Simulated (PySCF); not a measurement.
# Run report: AlF₃, geometry relaxation

AlF₃ (Aluminum trifluoride), computed with B3LYP/pcSseg-2 tight geometry optimisation and Hessian, gas phase (PySCF 2.14.0).

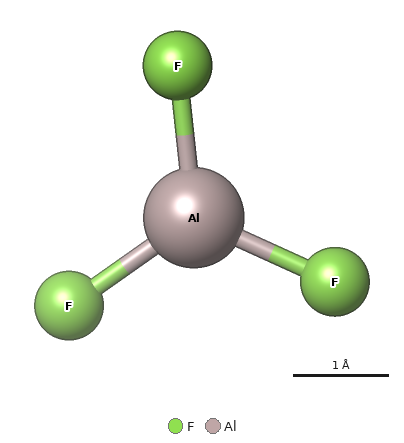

**Figure 1.** The starting structure (ball-and-stick view, seen at a tilt). Sticks mark near contacts.

## Input
```
{"job": {"xc": "B3LYP", "basis": "pcSseg-2", "grid": 2, "temperatures": [300, 350], "kind": "geom"}, "charge": 0, "multiplicity": 1}
F     -0.856648    -1.377285    -0.019193
Al     0.010241     0.004744    -0.022840
F      1.640441    -0.054715    -0.002080
F     -0.753098     1.446347    -0.047303
```

The first line tells a small driver script what to run in PySCF; the rest is the geometry in Å.

Hardware: 1 CPU thread, shared host.

Command:
```bash
OMP_NUM_THREADS=1 python <driver script> task.json out
```

## Output
```
step   0  E = -14758.5121619 eV  max force = 0.01189
step   1  E = -14758.5121716 eV  max force = 0.00697
step   2  E = -14758.5121744 eV  max force = 0.00363
step   3  E = -14758.5121744 eV  max force = 0.00363
step   4  E = -14758.5121744 eV  max force = 0.00367
harmonic wavenumbers (cm-1): 246.1 247.9 289.8 694.3 958.6 960.1
```

## Trajectory as extended XYZ (Å, eV, eV/Å), 5 frames, from step=0 to step=4
```
4
Properties=species:S:1:pos:R:3:forces:R:3 step=0 energy=-14758.51216
F    -0.8566   -1.3773   -0.0192   -0.0107  -0.0020  -0.0001
Al    0.0102    0.0047   -0.0228    0.0080  -0.0055   0.0002
F     1.6404   -0.0547   -0.0021    0.0101  -0.0045   0.0022
F    -0.7531    1.4463   -0.0473   -0.0074   0.0119  -0.0022
4
Properties=species:S:1:pos:R:3:forces:R:3 step=1 energy=-14758.51217
F    -0.8578   -1.3762   -0.0192    0.0000   0.0019  -0.0001
Al    0.0114    0.0047   -0.0228   -0.0044   0.0008  -0.0001
F     1.6419   -0.0549   -0.0021   -0.0026  -0.0034   0.0020
F    -0.7546    1.4456   -0.0473    0.0070   0.0006  -0.0018
4
Properties=species:S:1:pos:R:3:forces:R:3 step=2 energy=-14758.51217
F    -0.8573   -1.3767   -0.0192   -0.0030   0.0024  -0.0001
Al    0.0109    0.0047   -0.0228    0.0002   0.0002   0.0000
F     1.6414   -0.0549   -0.0021   -0.0007  -0.0036   0.0020
F    -0.7540    1.4460   -0.0473    0.0035   0.0010  -0.0019
4
Properties=species:S:1:pos:R:3:forces:R:3 step=3 energy=-14758.51217
F    -0.8573   -1.3767   -0.0192   -0.0030   0.0024  -0.0001
Al    0.0109    0.0047   -0.0228    0.0002   0.0002   0.0000
F     1.6414   -0.0549   -0.0021   -0.0007  -0.0036   0.0020
F    -0.7540    1.4460   -0.0473    0.0035   0.0010  -0.0019
4
Properties=species:S:1:pos:R:3:forces:R:3 step=4 energy=-14758.51217
F    -0.8574   -1.3767   -0.0192   -0.0031   0.0020  -0.0001
Al    0.0109    0.0047   -0.0228    0.0000   0.0000   0.0000
F     1.6414   -0.0549   -0.0021   -0.0002  -0.0037   0.0020
F    -0.7541    1.4459   -0.0473    0.0033   0.0017  -0.0019
```

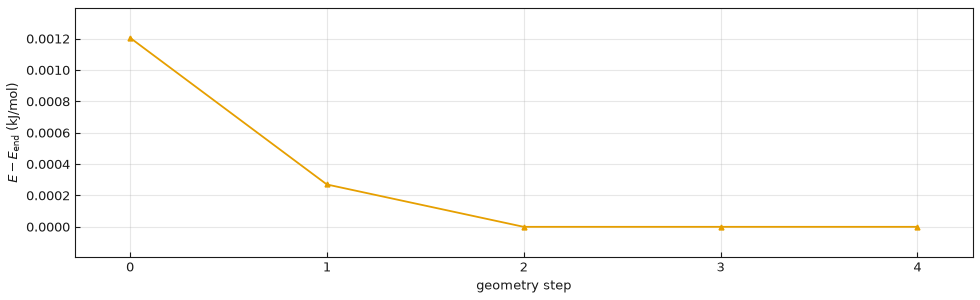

**Figure 2.** Progress of the relaxation, step by step (steps are counted from 0). No atom moves by more than 0.005 Å after the best rigid fit. The energy falls by next to nothing (0.0 kJ/mol) in 4 geometry steps. The largest force component goes from 0.012 to 0.0037 eV/Å.

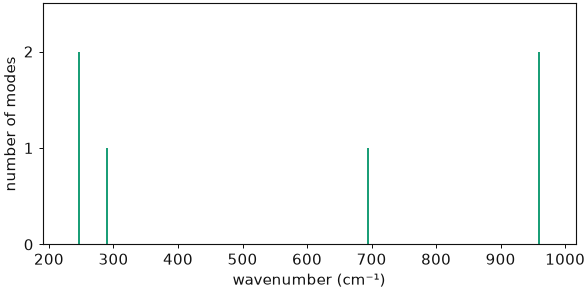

**Figure 3.** Harmonic vibrational wavenumbers from the force constants; neighbouring modes closer than 3 cm⁻¹ are counted in one stick. 6 modes from 246 to 960 cm⁻¹, none imaginary.

## Summary

```json
{"quantity": "outcome", "value": "converged"}
{"quantity": "wavenumbers, lowest and highest", "value": "246 and 960 cm⁻¹"}
{"quantity": "wall time", "value": "2.9 min"}
{"quantity": "peak memory", "value": "0.62 GiB"}
```

Hardware used: one thread of Intel Xeon Platinum 8259CL. The machine was shared with other jobs.
